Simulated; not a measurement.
# Neighbours in Hf₄CN₃, shell by shell

Hf₄CN₃, cubic, space group Pm3̄m (No. 221); a = 4.495 Å. Cell and atoms were relaxed with LDA.

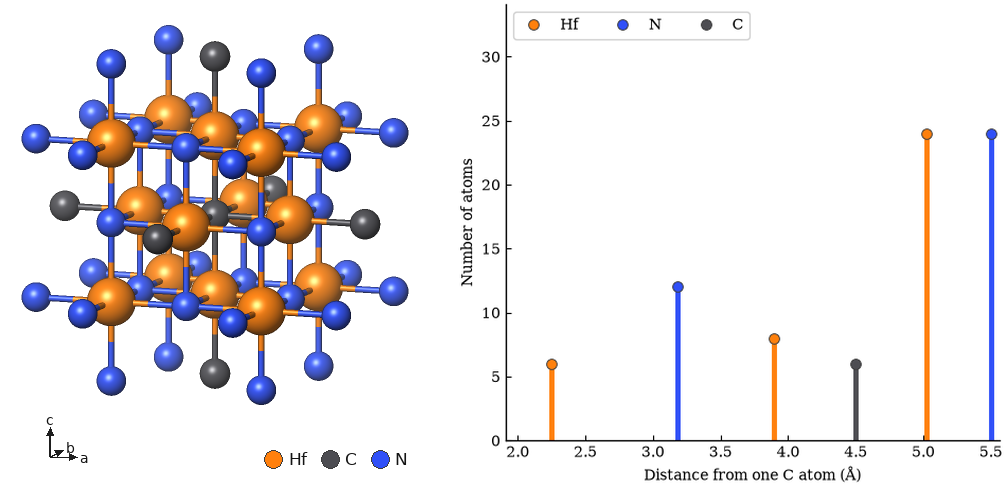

Counting outward from one C, the atoms come in shells: 6 Hf at 2.25 Å, 12 N at 3.18 Å, 8 Hf at 3.89 Å and 6 C at 4.49 Å. These are the distances at which a pair distribution function of the crystal peaks. The nearest other C atoms lie 4.49 Å away, 2.00 times as far as the first shell.

| distance (Å) | element | atoms |
| --- | --- | --- |
| 2.247 | Hf | 6 |
| 3.178 | N | 12 |
| 3.893 | Hf | 8 |
| 4.495 | C | 6 |
| 5.025 | Hf | 24 |
| 5.505 | N | 24 |

The structure was constructed for the calculation and doesn't come from an experiment.

Measured cost: 55 s on 8 threads of Arm Neoverse N1, shared host (cell relaxation, LDA, Hf4CN3, 8 atoms, k-mesh 10×10×10, cutoff 420 eV).
